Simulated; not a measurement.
# ZrBrCl: properties of a relaxed candidate, part 2 of 2

The task, for ZrBrCl: compute bands, density of states and charges, tighten the relaxation, compute its phonons and see how the gap depends on the functional.

DFT PBE, scalar-relativistic, plane waves, PAW. Earlier steps stand in the parts before.

### Step 5. Linear response at Γ

Input file input.yaml:

```yaml
crystal:
  lattice:
    - [3.4261470465, 2.404e-07, 0.0]
    - [-1.7130737315, 2.9671302592, 0.0]
    - [0.0, 0.0, 31.1927135339]
  atoms:
    - { symbol: Zr, position: [0.0, 0.0, 0.2695380406] }
    - { symbol: Br, position: [0.6666666667, 0.3333333333, 0.3314812289] }
    - { symbol: Cl, position: [0.3333333333, 0.6666666667, 0.2130169954] }
  periodic: [true, true, false]
basis:
  ecutwfc: 420
kpoints:
  mp_grid: { grid: [18, 18, 1] }
hamiltonian:
  xc: pbe
scf:
  occupations: { method: fermi_dirac, width: 0.15 }
output:
  eigenvalues: true
phonons:
  method: dfpt
  eigenvectors: true
```

Command:

```console
$ dft run input.yaml --threads 1 --pin off --max-ram 2560MiB --backend cpu --events-out ev --progress --plain --runs-dir out
```

Log:

```text
Warning: RAYON_NUM_THREADS=1 ignored (pool sized by the plan → 1); use --threads N
band count auto-derived: 18 (N_el = 26.0; filled up to band 13; 17 by the electrons, moments and atoms)
Engine: dft, x86_64-unknown-linux-gnu
Pseudopotentials: kind: paw
Pseudopotential: Zr, paw, valence charge 12, recommended cutoff 420 eV (normal), Zr.paw
Pseudopotential: Br, paw, valence charge 7, recommended cutoff 420 eV (normal), Br.paw
Pseudopotential: Cl, paw, valence charge 7, recommended cutoff 420 eV (normal), Cl.paw
Functional definition: PBE
  parameter kappa = 0.804
  parameter beta = 0.06672455060314922
  exchange = pbe_x(kappa = kappa, mu = beta*pi^2/3)
  correlation = pbe_c(beta = beta)
Crystal: 3 atoms, lattice volume = 317.100 Å³
Basis set: ecut = 420 eV, 6165 PW (Γ), exchange–correlation on 48×48×432 points (8 copies of the dense FFT grid, shifted against one another)
Bands: 18, of which v1, the nominal top of the filled ones, is band 13 counted from 1 (12 counted from 0)
Symmetry: 6 space group operations
k-points: 91 of 324 (irreducible under 2 space group operations, time reversal used)
Non-local potential: Zr, projectors of the file, l = 0: 3, l = 1: 2, l = 2: 2, l = 3: 2
Non-local potential: Br, projectors of the file, l = 0: 2, l = 1: 2, l = 2: 2
Non-local potential: Cl, projectors of the file, l = 0: 2, l = 1: 2, l = 2: 2
PAW form: soft (Blöchl's): semilocal exchange-correlation on the pseudo side does not see the compensation charge
PAW one-centre angular grid: Zr, 590 points (default); XC on 64 Gauss nodes
PAW one-centre angular grid: Br, 110 points (default); XC on 64 Gauss nodes
PAW one-centre angular grid: Cl, 110 points (default); XC on 64 Gauss nodes
Initial density: superposition of atomic densities (neutral atoms: chi_scale 0, normalization atom), corrected by the library's trained network
Initial wavefunctions: pseudopotential atomic-orbital guess
Functional: x = pbe(κ = 0.804, μ = 0.2195149727645171), c = pbe(β = 0.06672455060314922)
SCF iter   1: F=—  HF=-8050.706023 eV  |F-HF|=—  |Δ(HF+E_count)|=         —  Δρ=1.63e-3  dr2=4.52e-2  ethr=1.77e-3  ⟨swp⟩=12.2  Hψ=14545  notcnv=0
preconditioner: auto → LDOS  [metal: Δε(μ)=0.156 eV  Ē_g=9.929 eV  σ=0.150 eV  W_gap=0.25  n_scr=16 (ndim 8)  ℏωp=8.8 eV  f_vac=0.759  D(μ)=1.16/eV (n_scr^D=8)  β→1.0]
SCF iter   2: F=—  HF=-8050.705257 eV  |F-HF|=—  |Δ(HF+E_count)|=   7.65e-4  Δρ=1.33e-3  dr2=1.93e-2  ethr=1.74e-4  ⟨swp⟩=3.1  Hψ=3935  notcnv=0
SCF iter   3: F=—  HF=-8050.701100 eV  |F-HF|=—  |Δ(HF+E_count)|=   4.16e-3  Δρ=3.76e-4  dr2=9.65e-4  ethr=7.40e-5  ⟨swp⟩=2.3  Hψ=2445  notcnv=0
SCF iter   4: F=—  HF=-8050.701075 eV  |F-HF|=—  |Δ(HF+E_count)|=   2.45e-5  Δρ=8.24e-5  dr2=2.15e-5  ethr=3.71e-6  ⟨swp⟩=3.2  Hψ=3212  notcnv=0
SCF iter   5: F=—  HF=-8050.701096 eV  |F-HF|=—  |Δ(HF+E_count)|=   2.07e-5  Δρ=2.83e-5  dr2=2.73e-6  ethr=8.28e-8  ⟨swp⟩=3.5  Hψ=4084  notcnv=0
SCF iter   6: F=—  HF=-8050.701083 eV  |F-HF|=—  |Δ(HF+E_count)|=   1.30e-5  Δρ=7.26e-6  dr2=1.77e-7  ethr=1.05e-8  ⟨swp⟩=2.5  Hψ=2864  notcnv=0
SCF iter   7: F=—  HF=-8050.701083 eV  |F-HF|=—  |Δ(HF+E_count)|=   4.55e-7  Δρ=2.10e-6  dr2=2.97e-8  ethr=6.82e-10  ⟨swp⟩=3.5  Hψ=3799  notcnv=0
SCF iter   8: F=—  HF=-8050.701083 eV  |F-HF|=—  |Δ(HF+E_count)|=   4.98e-9  Δρ=6.72e-7  dr2=1.85e-9  ethr=1.14e-10  ⟨swp⟩=3.0  Hψ=3163  notcnv=0
SCF iter   9: F=—  HF=-8050.701083 eV  |F-HF|=—  |Δ(HF+E_count)|=   9.54e-9  Δρ=2.78e-7  dr2=3.38e-10  ethr=7.10e-12  ⟨swp⟩=3.3  Hψ=3742  notcnv=0
SCF iter  10: F=-8050.701083 eV  HF=-8050.701083 eV  |F-HF|=2.48e-10  |Δ(HF+E_count)|=  1.22e-10  Δρ=5.06e-8  dr2=8.89e-12  ethr=1.00e-12  ⟨swp⟩=12.1  Hψ=15642  notcnv=0
SCF 1 converged in 10 iterations: F = -8050.701083 eV  dr2 = 8.89e-12
DFPT response loops at Γ: preconditioner auto → none (partly filled bands, converged f_vac=0.758); β = 0.50; Broyden in place of MSR1
```

Wall time 12 min (1 thread of Intel Xeon at 2.50GHz (Skylake/Cascade Lake), shared host).

It was stopped at the time limit.

### Step 6. Level of theory: LDA

Input file input.yaml:

```yaml
crystal:
  lattice:
    - [3.4199455799, 2.4e-07, 0.0]
    - [-1.7099729978, 2.9617596318, 0.0]
    - [0.0, 0.0, 31.1927135339]
  atoms:
    - { symbol: Zr, position: [0.0, 0.0, 0.2695405498] }
    - { symbol: Br, position: [0.6666666667, 0.3333333333, 0.3315894148] }
    - { symbol: Cl, position: [0.3333333333, 0.6666666667, 0.2129063003] }
  periodic: [true, true, false]
basis:
  ecutwfc: 420
kpoints:
  mp_grid: { grid: [18, 18, 1] }
  band_path:
    path:
      - [0.0, 0.0, 0.0]
      - [0.5, 0.0, 0.0]
      - [0.33333333, 0.33333333, 0.0]
      - [0.0, 0.0, 0.0]
    npoints: 14
hamiltonian:
  xc: lda
scf:
  occupations: { method: gaussian, width: 0.1 }
  n_extra_bands: 7
output:
  forces: true
  stress: true
  eigenvalues: true
  populations: true
  dos: { projected: true, de: 0.02, nscf_kmesh: { grid: [22, 22, 1] } }
  bader: true
  write_density: true
  write_potential: true
  elf: true
  volumetric_format: npy
```

Command:

```console
$ dft run input.yaml --threads 1 --pin off --max-ram 2560MiB --backend cpu --events-out ev --progress --plain --runs-dir out
```

Log:

```text
Warning: RAYON_NUM_THREADS=1 ignored (pool sized by the plan → 1); use --threads N
scf.n_extra_bands = 7 over 13 filled bands (N_el = 26.0): the run solves 20 bands
Engine: dft, x86_64-unknown-linux-gnu
Pseudopotentials: kind: paw
Pseudopotential: Zr, paw, valence charge 12, recommended cutoff 420 eV (normal), Zr.paw
Pseudopotential: Br, paw, valence charge 7, recommended cutoff 420 eV (normal), Br.paw
Pseudopotential: Cl, paw, valence charge 7, recommended cutoff 420 eV (normal), Cl.paw
Functional definition: SPW92
  exchange = slater_x
  correlation = pw_c
Crystal: 3 atoms, lattice volume = 315.953 Å³
Basis set: ecut = 420 eV, 6165 PW (Γ)
Bands: 20, of which v1, the nominal top of the filled ones, is band 13 counted from 1 (12 counted from 0)
Symmetry: 6 space group operations
Space group: P3m1 (ITA 156), of the structure as read, at distance tolerance 6.8e-5 Å
k-points: 37 of 324 (time reversal used)
Non-local potential: Zr, projectors of the file, l = 0: 3, l = 1: 2, l = 2: 2, l = 3: 2
Non-local potential: Br, projectors of the file, l = 0: 2, l = 1: 2, l = 2: 2
Non-local potential: Cl, projectors of the file, l = 0: 2, l = 1: 2, l = 2: 2
PAW form: soft (Blöchl's): semilocal exchange-correlation on the pseudo side does not see the compensation charge
PAW frozen core: Zr, regenerated for the run's functional, and the local potential with it (the file was generated under x = pbe(κ = 0.804, μ = 0.2195149727645171), c = pbe(β = 0.06672455060314922))
PAW frozen core: Br, regenerated for the run's functional, and the local potential with it (the file was generated under x = pbe(κ = 0.804, μ = 0.2195149727645171), c = pbe(β = 0.06672455060314922))
PAW frozen core: Cl, regenerated for the run's functional, and the local potential with it (the file was generated under x = pbe(κ = 0.804, μ = 0.2195149727645171), c = pbe(β = 0.06672455060314922))
PAW one-centre angular grid: Zr, 590 points (default); XC on 64 Gauss nodes
PAW one-centre angular grid: Br, 110 points (default); XC on 64 Gauss nodes
PAW one-centre angular grid: Cl, 110 points (default); XC on 64 Gauss nodes
Initial density: superposition of atomic densities (neutral atoms: chi_scale 0, normalization atom), corrected by the library's trained network
Initial wavefunctions: pseudopotential atomic-orbital guess
Functional: x = slater, c = lda
SCF iter   1: F=—  HF=-7819.721940 eV  |F-HF|=—  |Δ(HF+E_count)|=         —  Δρ=2.76e-3  dr2=3.21e-2  ethr=1.77e-3  ⟨swp⟩=14.4  Hψ=6998  notcnv=0
preconditioner: auto → LDOS  [metal: Δε(μ)=0.040 eV  Ē_g=10.648 eV  σ=0.100 eV  W_gap=0.22  n_scr=16 (ndim 8)  ℏωp=8.9 eV  f_vac=0.758  D(μ)=1.10/eV (n_scr^D=6)  β→1.0]
SCF iter   2: F=—  HF=-7819.721051 eV  |F-HF|=—  |Δ(HF+E_count)|=   8.89e-4  Δρ=1.20e-3  dr2=1.40e-2  ethr=1.23e-4  ⟨swp⟩=3.6  Hψ=1848  notcnv=0  defer=85
SCF iter   3: F=—  HF=-7819.718107 eV  |F-HF|=—  |Δ(HF+E_count)|=   2.94e-3  Δρ=4.25e-4  dr2=1.45e-3  ethr=5.38e-5  ⟨swp⟩=2.1  Hψ=943  notcnv=0  defer=85
SCF iter   4: F=—  HF=-7819.717836 eV  |F-HF|=—  |Δ(HF+E_count)|=   2.71e-4  Δρ=8.21e-5  dr2=3.29e-5  ethr=5.58e-6  ⟨swp⟩=3.0  Hψ=1193  notcnv=0  defer=85
SCF iter   5: F=—  HF=-7819.717829 eV  |F-HF|=—  |Δ(HF+E_count)|=   6.42e-6  Δρ=2.22e-5  dr2=2.79e-6  ethr=1.27e-7  ⟨swp⟩=3.5  Hψ=1492  notcnv=0  defer=85
SCF iter   6: F=—  HF=-7819.717830 eV  |F-HF|=—  |Δ(HF+E_count)|=   1.25e-6  Δρ=6.53e-6  dr2=1.63e-7  ethr=1.07e-8  ⟨swp⟩=3.4  Hψ=1366  notcnv=0  defer=83
SCF iter   7: F=-7819.717831 eV  HF=-7819.717831 eV  |F-HF|=3.77e-10  |Δ(HF+E_count)|=   1.76e-7  Δρ=1.50e-6  dr2=1.20e-8  ethr=3.85e-10  ⟨swp⟩=28.4  Hψ=9275  notcnv=0
SCF 1 converged in 7 iterations: F = -7819.717831 eV  dr2 = 1.20e-8
NSCF: frozen V_eff on 43 k-points
NSCF: frozen V_eff on 52 k-points
WARN: The output density's exchange-correlation potential varies sharply where the density is thin. Do not read a vacuum level from v_tot or v_xc, or from such a field of the output density. On a cell that repeats whose density bears no net charge and no dipole along the vacuum's axis use v_es (v_loc + v_h of the components); under efield.dipole_correction with no amplitude use v_es + v_field, which holds any external_charges[].barrier, or the levels of the report's work_function block, which leave it out; under a non-zero efield.amplitude the vacuum is tilted and has no level; on a cell that repeats and bears such a dipole with no correction it is tilted too, and efield.dipole_correction with no amplitude gives each side of its ramp a level where efield: is served; in a cell that repeats whose density bears a net charge (total_charge, or a fill off its count) it is curved and has none; of a slab under crystal.periodic whose density bears no net charge use v_es, which has a level on each side, short of where the two are joined; of another it falls or rises all the way out and has none; of a slab beside external_charges read slab_vacuum_level instead, which it has where they leave it neutral. The grid or the basis barely resolves most such structure, and the values can differ between equally converged runs; as a rule a tighter scf.convergence.dr2_threshold does not remove it. Where the density itself ripples (under the LDA too) a higher basis.ecutwfc lessens it. The files hold the spikes' plane waves up to the density's cutoff. Files: v_tot_of_output_density and the like, and their columns of v_z.tsv (output.write_potential); v_xc_of_output_density and the like, and their columns of v_comp_z.tsv (output.write_potential_components). Measured: with its Gaussian average of σ = 0.25 Å subtracted twice, the exchange-correlation potential is over 0.1 eV at 360 of the grid points where the equally averaged density (valence and model cores) is under 1e-3 e/Å³, and 0.674 eV at the most among them, at an averaged density of 1.6e-4 e/Å³. The input density's (outcome.potential() and, of a run that writes arrays, v_tot and v_xc) is over 0.1 eV, so measured, at 368 points of its own thin density, 0.675 eV at the most. See output.write_potential in the manual, Limitations
SCF converged after 7 iterations
Free energy (F): -7819.717831 eV
Harris-Foulkes:  -7819.717831 eV  (|F-HF|=3.77e-10)
Internal energy: -7819.712409 eV  (E = F + TS)
E sigma→0 (E₀):  -7819.715120 eV
Entropy (-TS):   -0.005422 eV (-1.807 meV/atom)
Fermi energy:    -4.333963 eV
--- Per-component energies (eV) ---
  E_band       = -509.236040
  E_kinetic    = 629.121722
  E_local      = -38049.419946  (includes V_loc(G=0)·N_el)
  E_nonlocal   = 186.300217
  E_hartree    = 18617.963398
  E_xc         = -527.879860
  E_vxc        = -417.313645  (∫ρ·V_xc dr)
  E_paw        = -5635.171527  (= ΣΔE_a)
  E_vpaw       = -93.850369  (= ΣTr[D̂ρ^β])
  E_aug_tail   = 0.000122  (compensation charges beyond the density's cutoff)
  E_ewald      = 16958.606062
  E_core_change = 0.767404  (= ΣΔE_core)
  E_smearing   = -0.005422  (= −TS)
  E_closure    = -0.000000  (closes the sum)
  Σ components = -7819.717831   (vs F -7819.717831, Δ=0.00e0)
--- Forces (eV/Å), atoms counted from 1 ---
  atom   1  Zr     0.00000000    -0.00000000    -0.02018167
  atom   2  Br    -0.00000000     0.00000000    -0.55057317
  atom   3  Cl     0.00000000    -0.00000000     0.57030403
  max |Σ_I F_I| component: 4.51e-4 eV/Å
--- 2D stress c σ (N/m, compression-positive) ---
       -3.791537       0.000000       0.000000
        0.000000      -3.791537       0.000000
        0.000000       0.000000       0.000000
  P = ½ c Tr σ = -3.7915 N/m
--- Band table (eV; the first three rows and the last of 37) ---
  k-point 0: bands = ["-53.9768", "-32.1850", "-31.8552", "-31.8552", "-21.6973", "-21.2638", "-11.1543", "-9.3734", "-8.5918", "-8.5918", "-7.1064", "-7.1064", "-5.3299", "-3.7983", "-3.7983", "-2.1607 (-2.1607°)", "-2.1607 (-2.1607°)", "-1.8593 (-1.8593°)", "-0.6517", "-0.0590"]
  k-point 1: bands = ["-53.9754", "-32.1814", "-31.8699", "-31.8584", "-21.6719", "-21.2539", "-11.1087", "-9.4332", "-8.6223", "-8.6018", "-7.3020", "-7.1493", "-5.2856", "-3.8609", "-3.7418", "-2.2338", "-2.1367", "-1.7046 (-1.7046°)", "-0.5484", "0.0048"]
  k-point 2: bands = ["-53.9715", "-32.1710", "-31.9120", "-31.8674", "-21.5986", "-21.2246", "-10.9778", "-9.5940", "-8.7257", "-8.6337", "-7.7904", "-7.2633", "-5.1811", "-4.0146", "-3.5793", "-2.3459", "-2.0690", "-1.3124 (-1.3124°)", "-0.3144", "0.1667"]
  k-point 36: bands = ["-53.9259", "-32.1817", "-32.1731", "-32.0486", "-20.9016", "-20.5864", "-10.5680", "-10.5104", "-10.3020", "-9.7359", "-9.6596", "-9.2834", "-3.8319", "-3.7791", "-2.2265", "-1.4010", "-1.3381", "0.9317", "2.7936", "2.8919"]
  ° read free of the cell's end (the report's vacuum.weakly_bound_levels)
--- Löwdin populations: 3 sites ---
  site symbol       q [e]
     0     Zr     11.6318
     1     Br      7.0580
     2     Cl      7.1624
  spilling = 0.005685 (of n_electrons = 26.000000)
--- Bader charges: 3 sites ---
  site symbol  charge [e]  shift [e]
     0     Zr      1.3756     0.0009
     1     Br     -0.6571     0.0004
     2     Cl     -0.7185     0.0005
  estimated error of the sums over rays = 6.2e-4 e
```

Wall time 3.2 min (1 thread of Intel Xeon at 2.50GHz (Skylake/Cascade Lake), shared host); peak memory 0.61 GiB.

By site:

| atom | Löwdin electrons | Bader charge (e) | Bader volume (Å³) |
| --- | --- | --- | --- |
| Zr1 | 11.63 | +1.38 | 16.2 |
| Br2 | 7.06 | -0.66 | 30.1 |
| Cl3 | 7.16 | -0.72 | 26.9 |

bands.tsv at the labelled points (eV, zero at the Fermi level; the bands nearest the Fermi level):

```
point  band 10  band 11  band 12  band 13  band 14  band 15  band 16  band 17
    Γ    -4.26    -2.77    -2.77    -1.00     0.54     0.54     2.17     2.17
    M    -4.80    -4.72    -3.65    -1.67     2.44     2.69     3.17     3.17
    K    -5.40    -5.33    -4.95     0.50     0.56     2.11     2.93     3.00
    Γ    -4.26    -2.77    -2.77    -1.00     0.54     0.54     2.17     2.17
```

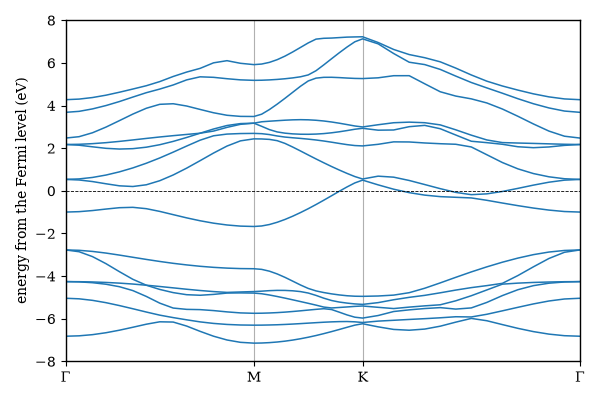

Bands along the path. Deeper bands lie below the window drawn.

Counts of states by energy window (eV from the Fermi level), total and by projection:

```csv
from,to,total,Zr 4d,Br 4p,Cl 3p
-7,-6,2.92,0.33,0.98,1.34
-6,-5,3.69,0.49,1.20,1.84
-5,-4,3.83,0.36,1.62,1.75
-4,-3,1.28,0.12,1.03,0.10
-3,-2,0.16,0.01,0.13,0.02
-2,-1,0.61,0.51,0.04,0.04
-1,0,1.37,1.07,0.12,0.11
0,1,1.45,1.18,0.10,0.07
1,2,1.08,0.88,0.06,0.03
2,3,4.42,3.31,0.33,0.32
3,4,1.82,0.89,0.15,0.13
```

The solved bands begin to run out at 4.3 eV, so nothing above is shown.

Below -7 eV lie 12 or so more states.

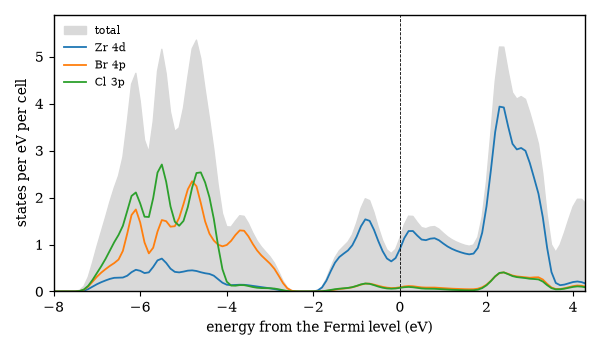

Total and projected density of states, smoothed over about 0.40 eV.

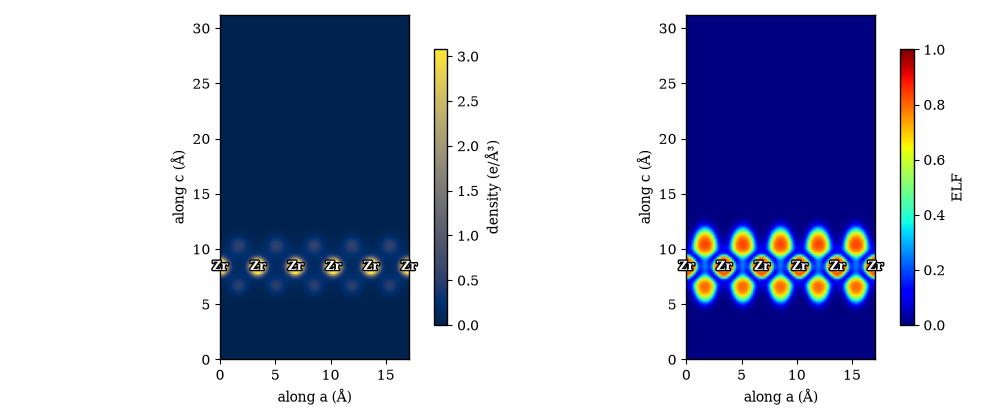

Density (left) and ELF (right) in a lattice plane of the grid's cell (edges 3.42 and 31.19 Å, at 0.000 of the third edge), which holds Zr. Only atoms in the plane are labelled; the density scale stops at 3.08 e/Å³. Both are smooth fields of the valence electrons: close to the nuclei they are not physical.

The highest ELF values outside the cores: 0.91 beside Cl, off the lines to its neighbours, 0.8 Å from Cl; 0.90 beside Br, off the lines to its neighbours, 0.9 Å from Br; 0.89 on the Br–Zr line, 0.9 Å from Br.

### Step 7. The levels side by side

| level | gap (eV) | pressure (GPa) | CPU time | against the first |
| --- | --- | --- | --- | --- |
| PBE | 0.00 | n/a | 3.3 min | × 1 |
| LDA | 0.00 | n/a | 3.2 min | × 0.98 |

All at the geometry relaxed with the first.

### Step 8. Summary of results

This closing draws on all 2 parts.

| quantity | value |
| --- | --- |
| gap | none (metal) |
| states at the Fermi level | 1.03 per eV per cell |
| Bader charges | Zr +1.42, Br -0.68, Cl -0.74 e |
| gap (LDA) | none (metal) |
| states at the Fermi level (LDA) | 1.03 per eV per cell |
| Bader charges (LDA) | Zr +1.38, Br -0.66, Cl -0.72 e |

In words: It comes out metallic. Of the projected weight within 0.25 eV of the Fermi level, the largest part is Zr 4d (83 %). Bader charges reach 1.4 e, so charge transfer in this metal is strong. All levels find a metal.
